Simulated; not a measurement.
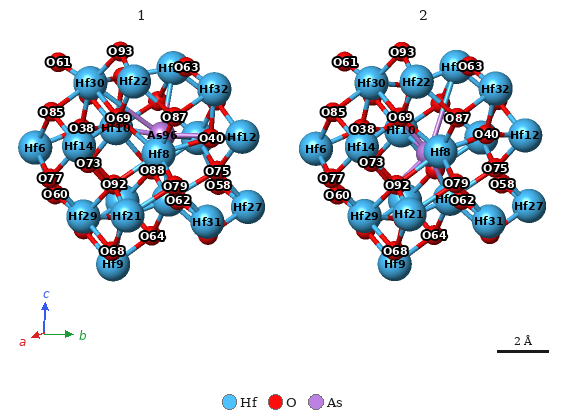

Two geometries of a defect cell of composition Hf₃₂O₆₃As (cell charge −1), drawn at one scale. One is the start of a relaxation, the other its converged end. The picture is a ball-and-stick view of the atoms within 5.0 Å of the atom that moves most (axes of the cell of the calculation (origin shifted)), seen slightly off an axis.

Method: DFT, PBEsol, PAW, plane waves. Set-up: plane-wave cutoff 420 eV; k-point mesh 1 × 1 × 1; mesh shifted by (0.25, 0.25, 0.25); no spin polarisation; atoms relaxed in a fixed cell; force threshold 0.03 eV/Å; at most 80 steps.

> Which geometry has the lower energy?

Structure 1 is the relaxed one. The atom that moves furthest is the As atom (0.94 Å along [−1 2 3]). Largest moves by element: As 0.94 Å, O 0.50 Å, Hf 0.28 Å. The cell stays as it was. Near-neighbour distances that change, for instance: As–Hf 3.711 → 2.800 Å, As–Hf 3.743 → 4.643 Å, As–Hf 3.860 → 3.183 Å, As–Hf 3.555 → 3.021 Å. New bonds form, among them: As–Hf (3.86 → 3.18 Å). Bond angles that change, for instance: Hf–As–Hf 108.1° → 86.8°, Hf–As–Hf 130.4° → 148.7°, Hf–As–Hf 108.5° → 91.1°. Over 10 geometry steps the energy falls by 7.267 eV per cell of the calculation. Largest force component: 9.7 eV/Å at the start, 0.024 eV/Å at the end.

Limits of the set-up: the cell is charged, on a uniform background, and energies carry no finite-size correction.

Timing: the run behind this (96 atoms in its input, 3 SCF iterations) took 12 s (wall time) on one NVIDIA GB200 GPU, with 8 threads of Arm Neoverse V2. Launch command: `dft run in.yaml --threads 8 --pin off --max-ram 118750MiB --runs-dir r --events-out ev --progress --plain --backend cuda --devices 0, --max-vram 170GiB`. The host was shared with other jobs. The program was a development build.
